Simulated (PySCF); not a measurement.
# One shape, several levels: triplet CHNO

Wanted: a comparison of 6 runs (UB3LYP/STO-3G, UPBE/STO-3G, UMP2/STO-3G, ROCCSD(T)/STO-3G, UCCSD(T)/STO-3G, FCI/STO-3G) of triplet CHNO. 

The calculation is run with PySCF 2.14.0.

5 further runs of the same task are left out: 5 set aside as unsound or not needed.

### Step 1. Starting point

CHNO: 4 atoms, total charge 0, spin state triplet. SMILES of the parent species: `N=C=O`. The shape is that of a PBE0-D4/def2-TZVP optimisation. That shape belongs to the parent species and isn't relaxed for this state.

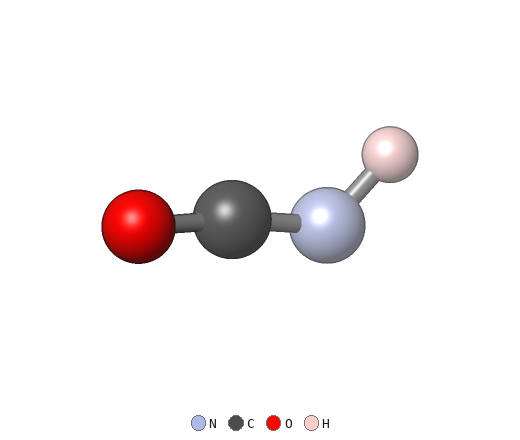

Viewed from a chosen angle; nitrogen light blue, carbon dark grey, oxygen red, hydrogen pink.

### Step 2. A single-point energy at UB3LYP/STO-3G (run 1)

run.py

```python
from pyscf import gto, dft

system = gto.Mole()
system.atom = [
    ('N', (0.505000, -0.390800, -0.422600)),
    ('C', (-0.462300, 0.160800, 0.046400)),
    ('O', (-1.461800, 0.645200, 0.383400)),
    ('H', (1.419000, -0.415200, -0.007200)),
]
system.charge = 0
system.basis = 'sto-3g'
system.verbose = 4
system.spin = 2
system.max_memory = 1860
system.build()

mf = dft.UKS(system, xc='b3lyp')
mf.grids.level = 5
mf.conv_tol = 1e-10
mf.kernel()
if not mf.converged:
    mf = mf.newton().run(mf.mo_coeff, mf.mo_occ)

e_final = mf.e_tot
print('E = %.10f Eh' % e_final)
```

Command:

```sh
OMP_NUM_THREADS=1 python run.py
```

The log of the run:

```text
PySCF version 2.14.0

[... 59 lines left out ...]
[... the frontier-level lines of each cycle are left out ...]
[... 11 lines left out ...]
[... 11 lines left out ...]
[... 11 lines left out ...]
[... 5 lines left out ...]

cycle= 9 E= -166.155002336797  delta_E= -2e-08  |g|= 6.71e-06  |ddm|= 0.000413


cycle= 10 E= -166.155002336915  delta_E= -1.18e-10  |g|= 1.55e-06  |ddm|= 3.37e-05


cycle= 11 E= -166.155002336949  delta_E= -3.39e-11  |g|= 1.42e-06  |ddm|= 2.14e-05


Extra cycle  E= -166.155002336982  delta_E= -3.29e-11  |g|= 1.5e-06  |ddm|= 2e-05
converged SCF energy = -166.155002336982  <S^2> = 2.0186369  2S+1 = 3.012399
E = -166.1550023370 Eh
```

It took 3.3 s on 1 thread of Arm Neoverse V2, shared host; peak memory 0.19 GiB.

### Step 3. The energy at UPBE/STO-3G (run 2)

start.xyz

```xyz
4

N      0.505000    -0.390800    -0.422600
C     -0.462300     0.160800     0.046400
O     -1.461800     0.645200     0.383400
H      1.419000    -0.415200    -0.007200
```

calc.py

```python
from pyscf import gto, dft

mol = gto.M(
    atom='start.xyz',
    max_memory=1860,
    basis='sto-3g',
    spin=2,
    verbose=4,
)

mf = dft.UKS(mol)
mf.xc = 'pbe'
mf.grids.level = 5
mf.conv_tol = 1e-10
mf.kernel()
if not mf.converged:
    mf = mf.newton().run(mf.mo_coeff, mf.mo_occ)

e_tot = mf.e_tot
print('E = %.10f Eh' % e_tot)
```

Command:

```sh
OMP_NUM_THREADS=1 python calc.py
```

The log of the run:

```text
PySCF version 2.14.0

[... 56 lines left out ...]
[... the frontier-level lines of each cycle are left out ...]
[... 11 lines left out ...]
[... 11 lines left out ...]
[... 11 lines left out ...]
[... 11 lines left out ...]
[... 5 lines left out ...]

cycle= 10 E= -165.98257132149  delta_E= 3.33e-07  |g|= 0.000127  |ddm|= 0.00421


cycle= 11 E= -165.982571192362  delta_E= 1.29e-07  |g|= 6.01e-06  |ddm|= 0.00597


cycle= 12 E= -165.982571192369  delta_E= -7.3e-12  |g|= 1.12e-06  |ddm|= 9.3e-05


Extra cycle  E= -165.982571192365  delta_E= 4.38e-12  |g|= 2.91e-06  |ddm|= 7.37e-06
converged SCF energy = -165.982571192365  <S^2> = 2.0065675  2S+1 = 3.0043752
E = -165.9825711924 Eh
```

It took 3.3 s on 1 thread of Arm Neoverse V2, shared host; peak memory 0.19 GiB.

Runs 3 to 4 aren't shown in full; the table further down has their settings and results.

### Step 4. The energy at UCCSD(T)/STO-3G (run 5)

input.py

```python
from pyscf import gto, scf, cc

system = gto.M(
    atom='N 0.505000 -0.390800 -0.422600; C -0.462300 0.160800 0.046400; O -1.461800 0.645200 0.383400; H 1.419000 -0.415200 -0.007200',
    verbose=4,
    spin=2,
    basis='sto-3g',
    charge=0,
    max_memory=1860,
)

myscf = scf.UHF(system)
myscf.conv_tol = 1e-10
myscf.kernel()
if not myscf.converged:
    myscf = myscf.newton().run(myscf.mo_coeff, myscf.mo_occ)

mycc = cc.CCSD(myscf, frozen=3)
mycc.kernel()
e_t = mycc.ccsd_t()
e_final = mycc.e_tot + e_t
print('Final energy', e_final)
```

Command:

```sh
OMP_NUM_THREADS=1 python input.py
```

The log of the run:

```text
PySCF version 2.14.0

[... 39 lines left out ...]
WARN: HOMO 0.198390083402789 >= LUMO -0.274420581234944
[... 62 lines left out ...]
converged SCF energy = -165.334247246365  <S^2> = 2.149901  2S+1 = 3.0983227
[... 12 lines left out ...]
Init t2, MP2 energy = -0.105973435407278
[... 20 lines left out ...]
UCCSD converged
[... 2 lines left out ...]
Final energy -165.48490086593443
```

Wall time 0.66 s (1 thread of Arm Neoverse V2, shared host); peak memory 0.1 GiB.

### Step 5. A single-point energy at FCI/STO-3G (run 6)

calc.py

```python
from pyscf import gto, mcscf

mol = gto.M(
    atom='N 0.505000 -0.390800 -0.422600; C -0.462300 0.160800 0.046400; O -1.461800 0.645200 0.383400; H 1.419000 -0.415200 -0.007200',
    spin=2,
    verbose=4,
    max_memory=1860,
    basis='sto-3g',
)

mf = mol.ROHF()
mf.conv_tol = 1e-10
mf.kernel()
if not mf.converged:
    mf = mf.newton().run(mf.mo_coeff, mf.mo_occ)

cas = mcscf.CASCI(mf, mf.mo_coeff.shape[-1] - 3, (mol.nelec[0] - 3, mol.nelec[1] - 3))  # full CI above the frozen core
cas.fix_spin_(ss=2.0)
cas.kernel()
e_tot = cas.e_tot
print('E = %.10f Eh' % e_tot)
```

Command:

```sh
OMP_NUM_THREADS=1 python calc.py
```

The log of the run:

```text
PySCF version 2.14.0

[... 64 lines left out ...]
converged SCF energy = -165.308409331065
[... 1 line left out ...]
******** <class 'pyscf.mcscf.casci.CASCI'> ********
CAS (9e+7e, 13o), ncore = 3, nvir = 0
natorb = False
canonicalization = True
sorting_mo_energy = False
******** <class 'pyscf.fci.addons.SpinPenaltyFCISolver'> ********
max. cycles = 200
conv_tol = 1e-08
davidson only = True
linear dependence = 1e-12
level shift = 0.001
max iter space = 12
nroots = 1
pspace_size = 400
spin = None
Density matrix diagonal elements [1.99217896 1.98745007 1.97843051 1.98257733 1.98250525 1.87888129
 1.97093157 1.0355594  1.01550093 0.10008012 0.03696989 0.02791949
 0.01101519]
CASCI converged
CASCI E = -165.486401639840  E(CI) = -61.9705360394884  S^2 = 2.0000000
E = -165.4864016398 Eh
```

It took 44 s on 1 thread of Arm Neoverse V2, shared host; peak memory 0.38 GiB.

### Step 6. All runs side by side

| run | level | integration grid | frozen core orbitals | energy (Eh) | dipole moment (D) of the reference | ⟨S²⟩ | wall time |
| --- | --- | --- | --- | --- | --- | --- | --- |
| 1 | UB3LYP/STO-3G | 5 | – | -166.155002 | 1.46 | 2.019 | 3.3 s |
| 2 | UPBE/STO-3G | 5 | – | -165.982571 | 1.38 | 2.007 | 3.3 s |
| 3 | UMP2/STO-3G | – | 3 | -165.440221 | 1.56 | 2.150 | 0.6 s |
| 4 | ROCCSD(T)/STO-3G | – | 3 | -165.484692 | 2.00 | 2.000 | 0.76 s |
| 5 | UCCSD(T)/STO-3G | – | 3 | -165.484901 | 1.56 | 2.150 | 0.66 s |
| 6 | FCI/STO-3G | – | 3 | -165.486402 | 2.00 | – | 44 s |

### Step 7. Summary of results

| quantity | value |
| --- | --- |
| run 6: total energy | -165.48640 Eh |
| run 6: dipole moment (Hartree–Fock density) | 2.00 D |
| run 6: correlation energy (3 core orbitals frozen) | -178.0 mEh |

**Reading.** Against full CI in this basis: UMP2 +46.2 mEh; ROCCSD(T) +1.7 mEh; UCCSD(T) +1.5 mEh. Totals of different functionals can't be ranked against each other. In runs 1, 2, 3, 4, 5, 6 the basis is minimal, so the values are rough. Spin contamination of the reference: run 3 ⟨S²⟩ = 2.15, run 5 ⟨S²⟩ = 2.15. All runs together took 53 s, the longest 44 s.
